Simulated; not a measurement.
**F on Ag(111): change of the work function**

Aim: the work function of Ag(111) at several coverages of F (hcp site), and the dipole that each adsorbate carries.

Calculated with an electronic-structure code; plane-wave DFT, PBE, built-in PAW, in the first sound run; inputs show where later runs differ.

**1. Set-up**

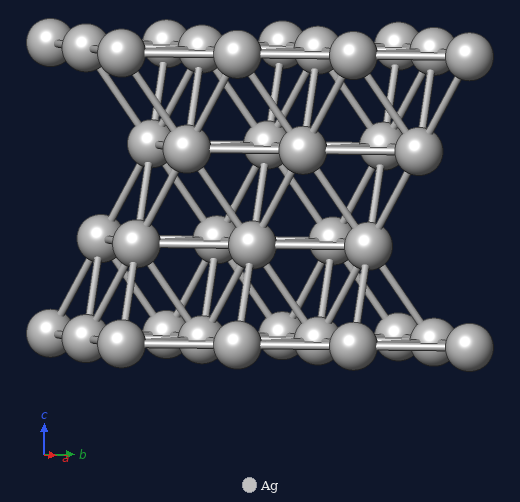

The starting structure, seen from the side, with the c axis up (silver light grey). 2×3×1 cells are drawn. Some periodic images of atoms are drawn too.

The cell holds 4 atoms: 4 Ag. Cell: a = 2.892 Å, b = 2.892 Å, c = 25.084 Å, α = 90.0°, β = 90.0°, γ = 60.0°. Vacuum lies along c.

Structure file:

```cif
data_structure
_symmetry_space_group_name_H-M 'P 1'
_symmetry_Int_Tables_number 1
_cell_length_a 2.8921
_cell_length_b 2.8921
_cell_length_c 25.0841
_cell_angle_alpha 90.000
_cell_angle_beta 90.000
_cell_angle_gamma 60.000
_cell_volume 181.70
loop_
_atom_site_label
_atom_site_type_symbol
_atom_site_fract_x
_atom_site_fract_y
_atom_site_fract_z
_atom_site_occupancy
Ag1 Ag 0.00000 0.00000 0.35879 1
Ag2 Ag 0.33333 0.33333 0.45293 1
Ag3 Ag 0.66667 0.66667 0.54707 1
Ag4 Ag 0.00000 0.00000 0.64121 1
```

**2. The clean slab**

The bare slab comes first, as the zero from which every change is counted. The two lowest layers are held at bulk places and the upper ones relax. The dipole correction removes the false field that a one-sided slab makes across the periodic vacuum, so each face gets a flat vacuum level of its own.

The input, input.yaml:

```yaml
crystal:
  lattice:
    - [2.8920667351, 0.0, 0.0]
    - [1.4460333675, 2.504603262, 0.0]
    - [0.0, 0.0, 25.084087803]
  atoms:
    - { symbol: Ag, position: [0.0, 0.0, 0.3587931947] }
    - { symbol: Ag, position: [0.3333333333, 0.3333333333, 0.4529310649] }
    - { symbol: Ag, position: [0.6666666667, 0.6666666667, 0.5470689351] }
    - { symbol: Ag, position: [0.0, 0.0, 0.6412068053] }
kpoints:
  mp_grid: { grid: [12, 12, 1] }
hamiltonian:
  xc: pbe
scf:
  occupations: { method: fermi_dirac, width: 0.1 }
  convergence: { dr2_threshold: 1.0e-08 }
efield:
  axis: 3
  dipole_correction: true
  ramp_position: 0.97
  ramp_width: 0.06
relax:
  f_tol: 0.02
  max_steps: 60
  constraints: [{ sites: [0, 1] }]
output:
  write_potential: true
  write_density: true
  volumetric_format: npy
```

Command:

```
> dft run input.yaml --threads 8 --pin off --max-ram 12288MiB --backend cpu --events-out ev --progress --plain --runs-dir out
```

Numbers of over 12 decimals in the logs are rounded to 6 here.

Output:

```text
Engine: dft, x86_64-unknown-linux-gnu
Pseudopotentials: kind: paw
Pseudopotential: Ag, paw, valence charge 19, recommended cutoff 420 eV (normal), Ag.paw
Functional definition: PBE
  parameter kappa = 0.804
  parameter beta = 0.066725
  exchange = pbe_x(kappa = kappa, mu = beta*pi^2/3)
  correlation = pbe_c(beta = beta)
Crystal: 4 atoms, lattice volume = 181.696 Å³
Basis set: ecut = 420 eV, 3551 PW (Γ), exchange–correlation on 40×40×360 points (8 copies of the dense FFT grid, shifted against one another)
Bands: 46, of which v1, the nominal top of the filled ones, is band 38 counted from 1 (37 counted from 0)
Symmetry: 6 space group operations
k-points: 19 of 144 (time reversal used)
Non-local potential: Ag, projectors of the file, l = 0: 3, l = 1: 2, l = 2: 2, l = 3: 1
PAW form: soft (Blöchl's): semilocal exchange-correlation on the pseudo side does not see the compensation charge
PAW one-centre angular grid: Ag, 590 points (default); XC on 64 Gauss nodes
Initial density: superposition of atomic densities (neutral atoms: chi_scale 0, normalization atom), corrected by the library's trained network
Initial wavefunctions: pseudopotential atomic-orbital guess
Functional: x = pbe(κ = 0.804, μ = 0.219515), c = pbe(β = 0.066725)
SCF iter   1: F=—  HF=-30361.536039 eV  |F-HF|=—  |Δ(HF+E_count)|=         —  Δρ=1.43e-3  dr2=2.13e-2  ethr=1.77e-3  p=0.000 e·Å  D=1.44e-13 V/Å  ΔV_dip=-0.00 eV  dr2_dipole=1.50e-9  V_vac-E_F(+/−)=4.39/4.39 eV  ⟨swp⟩=7.4  Hψ=3672  notcnv=0  defer=12
efield: sawtooth ramp at fractional position 0.9700 (set: `efield.ramp_position`, or a place that a band, a saddle search or an elastic batch's reference lends), width 0.0600; the density the first Hamiltonian is built on has a dipole p = 0.000 e·Å; the dipole correction subtracts the counter field D = 1.44e-13 V/Å, which shifts the + side's vacuum level by -0.00 eV against the − side's; the planar-averaged density in the ramp window peaks in size at 3.3e-6 e/Å³
preconditioner: auto → LDOS  [metal: Δε(μ)=0.132 eV  Ē_g=9.346 eV  σ=0.100 eV  W_gap=0.32  n_scr=18 (ndim 8)  ℏωp=18.3 eV  f_vac=0.583  D(μ)=0.82/eV (n_scr^D=6)  β→1.0]
SCF iter   2: F=—  HF=-30361.540475 eV  |F-HF|=—  |Δ(HF+E_count)|=   4.44e-3  Δρ=1.71e-3  dr2=1.09e-2  ethr=2.80e-5  p=-0.000 e·Å  D=-9.69e-6 V/Å  ΔV_dip=0.00 eV  dr2_dipole=2.60e-10  V_vac-E_F(+/−)=4.43/4.43 eV  ⟨swp⟩=2.2  Hψ=1740  notcnv=0  defer=25
SCF iter   3: F=—  HF=-30361.538904 eV  |F-HF|=—  |Δ(HF+E_count)|=   1.57e-3  Δρ=5.15e-4  dr2=3.96e-4  ethr=1.43e-5  p=-0.000 e·Å  D=-2.39e-6 V/Å  ΔV_dip=0.00 eV  dr2_dipole=6.20e-10  V_vac-E_F(+/−)=4.45/4.45 eV  ⟨swp⟩=2.0  Hψ=1312  notcnv=0  defer=25
SCF iter   4: F=—  HF=-30361.538835 eV  |F-HF|=—  |Δ(HF+E_count)|=   6.90e-5  Δρ=7.08e-5  dr2=1.22e-5  ethr=5.20e-7  p=-0.000 e·Å  D=-1.65e-6 V/Å  ΔV_dip=0.00 eV  dr2_dipole=2.27e-10  V_vac-E_F(+/−)=4.45/4.45 eV  ⟨swp⟩=3.2  Hψ=1672  notcnv=0  defer=25
SCF iter   5: F=—  HF=-30361.538803 eV  |F-HF|=—  |Δ(HF+E_count)|=   3.25e-5  Δρ=2.65e-5  dr2=1.77e-6  ethr=1.60e-8  p=-0.000 e·Å  D=-3.69e-8 V/Å  ΔV_dip=0.00 eV  dr2_dipole=4.27e-13  V_vac-E_F(+/−)=4.45/4.45 eV  ⟨swp⟩=2.6  Hψ=1527  notcnv=0  defer=25
SCF iter   6: F=—  HF=-30361.538866 eV  |F-HF|=—  |Δ(HF+E_count)|=   6.36e-5  Δρ=9.20e-6  dr2=1.40e-7  ethr=2.32e-9  p=0.000 e·Å  D=9.41e-8 V/Å  ΔV_dip=-0.00 eV  dr2_dipole=1.53e-13  V_vac-E_F(+/−)=4.46/4.46 eV  ⟨swp⟩=2.2  Hψ=1220  notcnv=0  defer=25
SCF iter   7: F=—  HF=-30361.538866 eV  |F-HF|=—  |Δ(HF+E_count)|=   3.55e-8  Δρ=3.14e-6  dr2=2.09e-8  ethr=1.84e-10  p=0.000 e·Å  D=3.82e-8 V/Å  ΔV_dip=-0.00 eV  dr2_dipole=7.54e-13  V_vac-E_F(+/−)=4.46/4.46 eV  ⟨swp⟩=2.4  Hψ=1593  notcnv=0  defer=25
SCF iter   8: F=-30361.538866 eV  HF=-30361.538866 eV  |F-HF|=2.67e-9  |Δ(HF+E_count)|=   5.41e-9  Δρ=6.77e-7  dr2=5.64e-10  ethr=1.32e-11  p=-0.000 e·Å  D=-4.83e-9 V/Å  ΔV_dip=0.00 eV  dr2_dipole=3.36e-14  V_vac-E_F(+/−)=4.46/4.46 eV  ⟨swp⟩=8.7  Hψ=5193  notcnv=0
SCF 1 converged in 8 iterations: F = -30361.538866 eV  dr2 = 5.64e-10
  greatest PAW one-centre occupation: 1.000 electrons in one spin orbital (limit 2), on the Ag atom at site 1 (counted from 0), in its partial waves of l = 0
relax step   1: F+E_penalty+E_count = -30361.53886649 eV  Δ(F+E_penalty+E_count) = +0.000e0 eV  max|allowed force component| = 1.394e-1 eV/Å  Δτ_max = 0.0000 Å  (8 SCF iters, accepted)
Initial density: handed on by an earlier stage of this run
Initial wavefunctions: those handed on with the density
iter 1 solved again at ethr=1.65e-5 eV; its pass at ethr=3.10e-3 eV (dr2=1.25e-2 eV) is discarded
SCF iter   1: F=—  HF=-30361.545705 eV  |F-HF|=—  |Δ(HF+E_count)|=         —  Δρ=2.56e-3  dr2=1.12e-2  ethr=1.65e-5  p=-0.000 e·Å  D=-2.52e-8 V/Å  ΔV_dip=0.00 eV  dr2_dipole=8.08e-5  V_vac-E_F(+/−)=4.45/4.45 eV  ⟨swp⟩=2.0  Hψ=3443  notcnv=0  defer=33
efield: sawtooth ramp at fractional position 0.9700 (set: `efield.ramp_position`, or a place that a band, a saddle search or an elastic batch's reference lends), width 0.0600; the density the first Hamiltonian is built on has a dipole p = -0.000 e·Å; the dipole correction subtracts the counter field D = -2.52e-8 V/Å, which shifts the + side's vacuum level by +0.00 eV against the − side's; the planar-averaged density in the ramp window peaks in size at 6.5e-7 e/Å³
preconditioner: auto → LDOS  [metal: Δε(μ)=0.209 eV  Ē_g=9.267 eV  σ=0.100 eV  W_gap=0.48  n_scr=18 (ndim 8)  ℏωp=18.3 eV  f_vac=0.579  D(μ)=0.92/eV (n_scr^D=6)  β→1.0]
SCF iter   2: F=—  HF=-30361.545720 eV  |F-HF|=—  |Δ(HF+E_count)|=   1.49e-5  Δρ=2.20e-3  dr2=1.62e-2  ethr=1.47e-5  p=0.001 e·Å  D=1.26e-3 V/Å  ΔV_dip=-0.03 eV  dr2_dipole=1.53e-3  V_vac-E_F(+/−)=4.40/4.43 eV  ⟨swp⟩=2.1  Hψ=1485  notcnv=0  defer=33
SCF iter   3: F=—  HF=-30361.542230 eV  |F-HF|=—  |Δ(HF+E_count)|=   3.49e-3  Δρ=4.16e-4  dr2=3.20e-4  ethr=1.47e-5  p=-0.002 e·Å  D=-1.87e-3 V/Å  ΔV_dip=0.05 eV  dr2_dipole=4.02e-5  V_vac-E_F(+/−)=4.49/4.44 eV  ⟨swp⟩=2.0  Hψ=1399  notcnv=0  defer=33
SCF iter   4: F=—  HF=-30361.542207 eV  |F-HF|=—  |Δ(HF+E_count)|=   2.29e-5  Δρ=2.30e-4  dr2=1.11e-4  ethr=4.21e-7  p=-0.001 e·Å  D=-1.01e-3 V/Å  ΔV_dip=0.03 eV  dr2_dipole=2.23e-7  V_vac-E_F(+/−)=4.47/4.44 eV  ⟨swp⟩=2.2  Hψ=1528  notcnv=0  defer=33
SCF iter   5: F=—  HF=-30361.542178 eV  |F-HF|=—  |Δ(HF+E_count)|=   2.85e-5  Δρ=3.25e-5  dr2=3.43e-6  ethr=1.46e-7  p=-0.001 e·Å  D=-1.14e-3 V/Å  ΔV_dip=0.03 eV  dr2_dipole=7.57e-7  V_vac-E_F(+/−)=4.47/4.44 eV  ⟨swp⟩=2.0  Hψ=1327  notcnv=0  defer=33
SCF iter   6: F=—  HF=-30361.542212 eV  |F-HF|=—  |Δ(HF+E_count)|=   3.39e-5  Δρ=1.26e-5  dr2=3.00e-7  ethr=4.51e-9  p=-0.001 e·Å  D=-1.17e-3 V/Å  ΔV_dip=0.03 eV  dr2_dipole=8.82e-9  V_vac-E_F(+/−)=4.47/4.44 eV  ⟨swp⟩=2.0  Hψ=1297  notcnv=0  defer=33
SCF iter   7: F=—  HF=-30361.542212 eV  |F-HF|=—  |Δ(HF+E_count)|=   9.45e-8  Δρ=3.85e-6  dr2=3.52e-8  ethr=3.94e-10  p=-0.001 e·Å  D=-1.17e-3 V/Å  ΔV_dip=0.03 eV  dr2_dipole=4.32e-12  V_vac-E_F(+/−)=4.47/4.44 eV  ⟨swp⟩=2.0  Hψ=1501  notcnv=0  defer=33
SCF iter   8: F=-30361.542212 eV  HF=-30361.542212 eV  |F-HF|=3.06e-9  |Δ(HF+E_count)|=   2.53e-8  Δρ=8.95e-7  dr2=1.20e-9  ethr=1.32e-11  p=-0.001 e·Å  D=-1.16e-3 V/Å  ΔV_dip=0.03 eV  dr2_dipole=2.68e-11  V_vac-E_F(+/−)=4.47/4.44 eV  ⟨swp⟩=9.0  Hψ=5307  notcnv=0
SCF 2 converged in 8 iterations: F = -30361.542212 eV  dr2 = 1.20e-9
relax step   2: F+E_penalty+E_count = -30361.54221217 eV  Δ(F+E_penalty+E_count) = -3.346e-3 eV  max|allowed force component| = 5.879e-2 eV/Å  Δτ_max = 0.1208 Å  (8 SCF iters, accepted)
SCF iter   1: F=—  HF=-30361.543987 eV  |F-HF|=—  |Δ(HF+E_count)|=         —  Δρ=9.71e-4  dr2=1.77e-3  ethr=2.01e-5  p=-0.001 e·Å  D=-1.16e-3 V/Å  ΔV_dip=0.03 eV  dr2_dipole=5.25e-5  V_vac-E_F(+/−)=4.48/4.45 eV  ⟨swp⟩=3.8  Hψ=2048  notcnv=0  defer=33
efield: sawtooth ramp at fractional position 0.9700 (set: `efield.ramp_position`, or a place that a band, a saddle search or an elastic batch's reference lends), width 0.0600; the density the first Hamiltonian is built on has a dipole p = -0.001 e·Å; the dipole correction subtracts the counter field D = -1.16e-3 V/Å, which shifts the + side's vacuum level by +0.03 eV against the − side's; the planar-averaged density in the ramp window peaks in size at 7.8e-7 e/Å³
preconditioner: auto → LDOS  [metal: Δε(μ)=0.206 eV  Ē_g=9.288 eV  σ=0.100 eV  W_gap=0.47  n_scr=18 (ndim 8)  ℏωp=18.3 eV  f_vac=0.581  D(μ)=0.89/eV (n_scr^D=6)  β→1.0]
SCF iter   2: F=—  HF=-30361.544025 eV  |F-HF|=—  |Δ(HF+E_count)|=   3.83e-5  Δρ=9.28e-4  dr2=2.53e-3  ethr=2.33e-6  p=-0.002 e·Å  D=-1.70e-3 V/Å  ΔV_dip=0.04 eV  dr2_dipole=3.84e-5  V_vac-E_F(+/−)=4.50/4.46 eV  ⟨swp⟩=2.7  Hψ=1897  notcnv=0  defer=33
SCF iter   3: F=—  HF=-30361.543455 eV  |F-HF|=—  |Δ(HF+E_count)|=   5.70e-4  Δρ=1.90e-4  dr2=6.10e-5  ethr=2.33e-6  p=-0.001 e·Å  D=-6.14e-4 V/Å  ΔV_dip=0.02 eV  dr2_dipole=4.87e-6  V_vac-E_F(+/−)=4.47/4.45 eV  ⟨swp⟩=2.0  Hψ=1396  notcnv=0  defer=33
SCF iter   4: F=—  HF=-30361.543438 eV  |F-HF|=—  |Δ(HF+E_count)|=   1.69e-5  Δρ=8.92e-5  dr2=1.40e-5  ethr=8.03e-8  p=-0.001 e·Å  D=-8.67e-4 V/Å  ΔV_dip=0.02 eV  dr2_dipole=8.64e-9  V_vac-E_F(+/−)=4.47/4.45 eV  ⟨swp⟩=2.5  Hψ=1546  notcnv=0  defer=33
SCF iter   5: F=—  HF=-30361.543433 eV  |F-HF|=—  |Δ(HF+E_count)|=   5.55e-6  Δρ=1.46e-5  dr2=9.74e-7  ethr=1.84e-8  p=-0.001 e·Å  D=-8.27e-4 V/Å  ΔV_dip=0.02 eV  dr2_dipole=2.54e-7  V_vac-E_F(+/−)=4.47/4.45 eV  ⟨swp⟩=2.0  Hψ=1332  notcnv=0  defer=33
SCF iter   6: F=—  HF=-30361.543462 eV  |F-HF|=—  |Δ(HF+E_count)|=   2.93e-5  Δρ=4.76e-6  dr2=6.35e-8  ethr=1.28e-9  p=-0.001 e·Å  D=-8.00e-4 V/Å  ΔV_dip=0.02 eV  dr2_dipole=9.79e-9  V_vac-E_F(+/−)=4.47/4.45 eV  ⟨swp⟩=2.0  Hψ=1200  notcnv=0  defer=33
SCF iter   7: F=—  HF=-30361.543462 eV  |F-HF|=—  |Δ(HF+E_count)|=   2.79e-8  Δρ=1.89e-6  dr2=1.05e-8  ethr=1.32e-11  p=-0.001 e·Å  D=-7.97e-4 V/Å  ΔV_dip=0.02 eV  dr2_dipole=1.82e-11  V_vac-E_F(+/−)=4.47/4.45 eV  ⟨swp⟩=9.1  Hψ=5613  notcnv=0
SCF iter   8: F=-30361.543462 eV  HF=-30361.543462 eV  |F-HF|=1.08e-9  |Δ(HF+E_count)|=   4.20e-9  Δρ=4.65e-7  dr2=2.72e-10  ethr=1.32e-11  p=-0.001 e·Å  D=-7.96e-4 V/Å  ΔV_dip=0.02 eV  dr2_dipole=8.07e-14  V_vac-E_F(+/−)=4.47/4.45 eV  ⟨swp⟩=8.2  Hψ=5047  notcnv=0
SCF 3 converged in 8 iterations: F = -30361.543462 eV  dr2 = 2.72e-10
relax step   3: F+E_penalty+E_count = -30361.54346218 eV  Δ(F+E_penalty+E_count) = -1.250e-3 eV  max|allowed force component| = 3.526e-3 eV/Å  Δτ_max = 0.0437 Å  (8 SCF iters, accepted)
NSCF: frozen V_eff on 19 k-points
the band table was solved once a step of the walk had ended and its energy, with any forces and stress, was formed, with the checks that follow a solve (4634 applications of the Hamiltonian). They found nothing against the state; the energy, forces and stress were not computed again (output.eigenvalues in the input reference)
SCF converged after 8 iterations
Free energy (F): -30361.543462 eV
Harris-Foulkes:  -30361.543462 eV  (|F-HF|=1.08e-9)
Internal energy: -30361.511446 eV  (E = F + TS)
E sigma→0 (E₀):  -30361.527454 eV
Entropy (-TS):   -0.032016 eV (-8.004 meV/atom)
Fermi energy:    3.774940 eV
Dipole field:    D = -0.000797 V/Å  (p = -0.000800 e·Å, saw-weighted, corrected)
Work function:   Φ+ = 4.4694 eV   Φ− = 4.4494 eV
Levels:          The Fermi level and band energies are counted from a zero that moves with the ramp; work functions are not
--- Per-component energies (eV) ---
  E_band       = -1960.547774
  E_kinetic    = 2109.099074
  E_local      = -128020.276656  (includes V_loc(G=0)·N_el)
  E_nonlocal   = 320.756908
  E_hartree    = 63107.808685
  E_xc         = -738.272181
  E_vxc        = -937.843934  (∫ρ·V_xc dr)
  E_paw        = -15609.056263  (= ΣΔE_a)
  E_vpaw       = -1647.903650  (= ΣTr[D̂ρ^β])
  E_aug_tail   = 0.001306  (compensation charges beyond the density's cutoff)
  E_efield     = 0.000000  (sawtooth field / dipole correction)
  E_vefield    = 0.001582  (∫n·V_field dr)
  E_ewald      = 48468.427680
  E_smearing   = -0.032016  (= −TS)
  E_closure    = -0.000000  (closes the sum)
  Σ components = -30361.543462   (vs F -30361.543462, Δ=0.00e0)
--- Forces (eV/Å), atoms counted from 1 ---
  atom   1  Ag    -0.00000000     0.00000000    -0.13252267
  atom   2  Ag     0.00000000    -0.00000000     0.12981902
  atom   3  Ag    -0.00000000    -0.00000000     0.00352622
  atom   4  Ag    -0.00000000    -0.00000000    -0.00082129
  max |Σ_I F_I| component: 1.27e-6 eV/Å
--- Band table (eV; the first three rows and the last of 19) ---
  k-point 0: bands = [... 34 lower, 0.3804, 0.4880, 0.4880, 0.7234, 0.7234, 2.7357, 3.9494, 7.7601, ... 4 higher]
  k-point 1: bands = [... 34 lower, 0.3192, 0.4035, 0.4876, 0.7293, 1.0045, 3.0032, 4.3438, 7.8970, ... 4 higher]
  k-point 2: bands = [... 34 lower, 0.1786, 0.4121, 0.4831, 0.7430, 1.5725, 3.6517, 5.3129, 8.3086, ... 4 higher]
  k-point 18: bands = [... 34 lower, 0.6631, 0.6714, 7.1502, 7.3285, 7.3357, 8.0731, 8.0825, 8.4313, ... 4 higher]
--- Relaxed structure (3 steps of the walk, 3 accepted, 0 SCFs on fresh bases) ---
  F+E_penalty+E_count = -30361.54346218 eV   max|allowed force component| = 3.526e-3 eV/Å
  atoms:
    - { symbol: Ag, position: [0.0, 0.0, 0.3587931947] }
    - { symbol: Ag, position: [0.333333, 0.333333, 0.452931] }
    - { symbol: Ag, position: [0.666667, 0.666667, 0.548158] }
    - { symbol: Ag, position: [2.5445412224008994e-18, -1.1400014792506116e-18, 0.644283] }
```

Wall time 4.9 s (8 threads of AMD EPYC 7R13 (Zen 3), shared host); peak memory 0.75 GiB.

The steps of the relaxation:

```csv
step,energy less that of the first step (eV),largest force component (eV/Å)
1,0.0000,0.1394
2,-0.0033,0.0588
3,-0.0046,0.0035
```

Forces are held to the 6 operations that the run works with; a distortion that breaks them can't arise in this run.

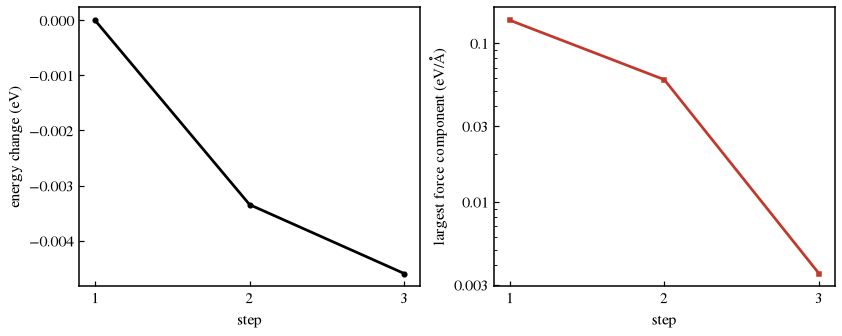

Energy and largest force along the relaxation.

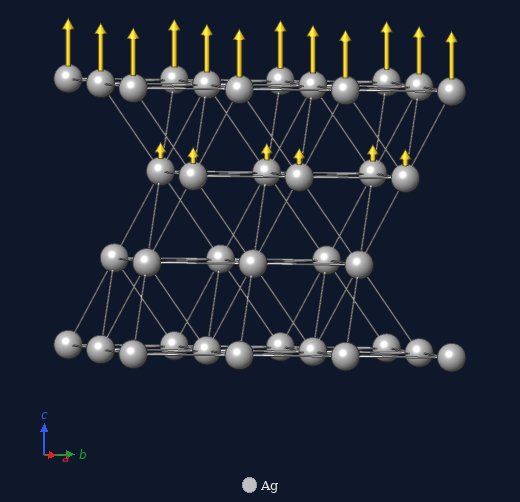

Displacements in the relaxation, exaggerated; the longest in the cell stands for 0.08 Å. 2×3×1 cells are drawn. Some periodic images of atoms are drawn too.

The atoms that moved most (Å):

```csv
atom,dx,dy,dz,length
Ag4,0.000,0.000,0.077,0.077
Ag3,0.000,0.000,0.027,0.027
```

The relaxed structure:

```xyz
4
Lattice="2.8921 0.0000 0.0000 1.4460 2.5046 0.0000 0.0000 0.0000 25.0841" Properties=species:S:1:pos:R:3
Ag    0.0000    0.0000    9.0000
Ag    1.4460    0.8349   11.3614
Ag    2.8921    1.6697   13.7500
Ag    0.0000    0.0000   16.1612
```

This step gave:

* energy at zero smearing: -30361.5275 eV
* work function, upper face: 4.469 eV
* dipole along the normal: -8.00e-4 e·Å

Running mean over 2.361 Å of the planar mean; the ramp of the sawtooth is left out. Electron's electrostatic potential energy less the Fermi level against z:

```csv
z (Å),electron's electrostatic potential energy less the Fermi level (eV)
4,4.45
5,4.44
6,4.38
7,3.48
8,-2.25
9,-5.85
10,-6.03
11,-6.05
12,-5.92
13,-5.89
14,-5.97
15,-5.68
16,-5.86
17,-3.28
18,2.97
19,4.36
20,4.46
21,4.47
22,4.47
```

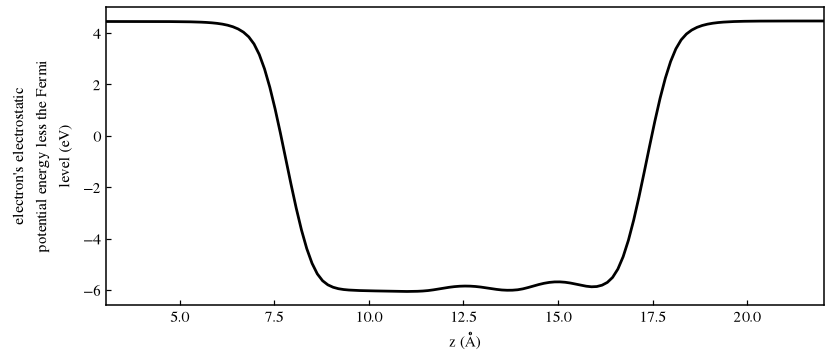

Electron's electrostatic potential energy less the Fermi level, plotted against z.

The relaxation took 3 steps and lowered the energy by 0.0046 eV; the largest force on the free atoms ends at 0.0035 eV/Å.

The work function of the upper face is 4.47 eV.

(Continued in part 2 of 5.)

[Logs are printed without paths, hosts, clocks, repeated set-up lines and the standing remarks that a program may print on its own settings, such as how far it seeks lower states.]

[Hosts, paths, dates, database ids (printed as entryN), source tags and the programs' standing remarks are cut or masked in the printed files.]

[Maps of the electrostatic potential energy from the program leave out the sawtooth potential of an applied field or a dipole correction, so their vacuum need not be flat; planar profiles and work functions include it.]
